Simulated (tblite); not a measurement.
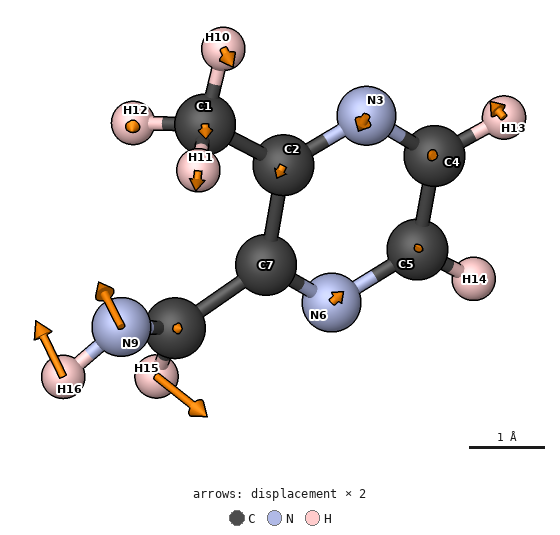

A relaxation of C₆H₇N₃ (charge +1, multiplicity 2). The starting structure is drawn; orange arrows show the displacements, 2 times their true length. The two geometries are superimposed by the best rigid fit.

A ball-and-stick model, seen at a tilt.

All numbers below come from tblite 0.8.0, GFN2-xTB geometry optimisation, gas phase. 

What happened in the run?

An H atom moves most after the best rigid fit: 0.54 Å. Largest moves by element: H 0.54 Å, N 0.43 Å, C 0.11 Å. Some distances before and after: C–C 1.521 → 1.439 Å, C–N 1.367 → 1.301 Å, C–N 1.346 → 1.300 Å, C–N 1.286 → 1.246 Å. Among the angles between lasting bonds that change: C–N–H 110.3° → 120.9°, C–N–C 117.3° → 125.0°, C–N–C 116.8° → 124.1°. Among other motions, torsion angles change about C–C by about 25°. Over 73 geometry steps the energy falls by 17.0 kcal/mol.

Timing: the GFN2-xTB geometry optimisation behind this (16 atoms in its input) needed 0.48 s of wall time on one thread of Arm Neoverse V1, with a peak memory of 0.18 GiB. The host was shared, so the time is rough.
